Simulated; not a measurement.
System: EuAl2Cu2, space group I4/mmm (No. 139), 5 atoms in the cell, a structure borrowed from another compound.

Space group I4/mmm (No. 139). a = 4.304 Å, b = 4.304 Å, c = 11.082 Å, α = 90.00°, β = 90.00°, γ = 90.00°
| atom | site | symmetry | x | y | z |
| --- | --- | --- | --- | --- | --- |
| Cu | 4e | 4mm | 0.5000 | 0.5000 | 0.8877 |
| Eu | 2a | 4/mmm | 0.0000 | 0.0000 | 0.0000 |
| Al | 4d | -4m2 | 0.5000 | 0.0000 | 0.7500 |

Method: DFT with PBE, PAW plane waves, spin-orbit coupling, U = 5.74 eV, J = 0.44 eV on Cu d; U = 8.11 eV, J = 0.96 eV on Eu f, 5×5×3 k mesh, Fermi-Dirac smearing of 0.087 eV.

Predict the main features of the band structure and density of states. The path is Γ–X–P–N–Γ–M–S.

A metal: 8 spinor bands cross the Fermi level along this path. Bands cross the Fermi level on Γ–X, P–N, N–Γ, Γ–M and M–S, and not on X–P. At Γ the nearest levels lie 0.24 eV below and 0.92 eV above the Fermi level. The density of states at the Fermi level is about 2.4 per eV and cell (mean within 0.25 eV), or 0.48 per atom.

The run is magnetic, with a net spin moment of 7.0 μB a cell, so time reversal doesn't pair the spinor levels. The structure was built from a prototype or by substitution, so it need not be a known phase. The atoms aren't at rest in this cell (largest force 0.6 eV/Å), so the relaxed material can differ.

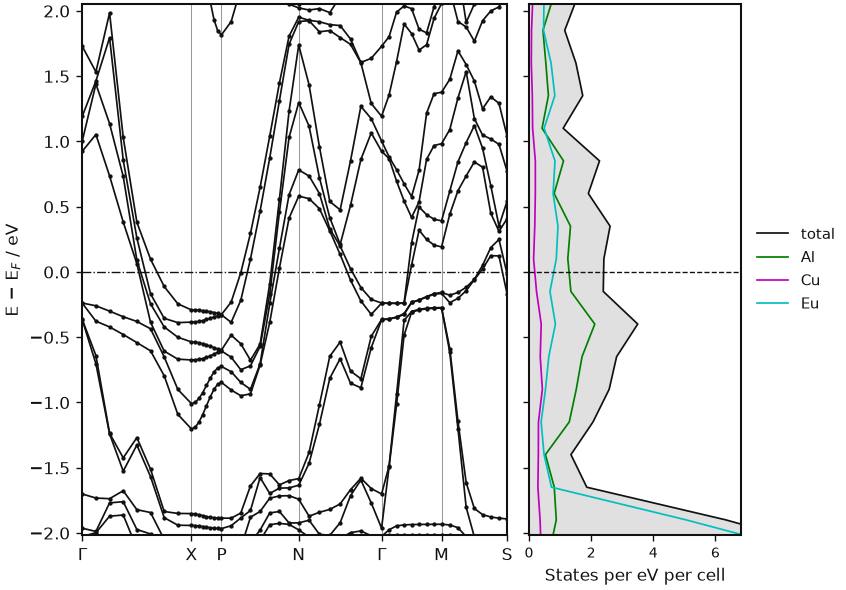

Band structure and density of states. Energies are counted from the Fermi level. The path runs straight from each named point to the next. The partial curves are projected on Löwdin-orthogonalised atomic shells.

Cost: the run behind this (5 atoms in its input) took 4.4 min of wall time on 2 threads (processor not recorded). The program was a development build.
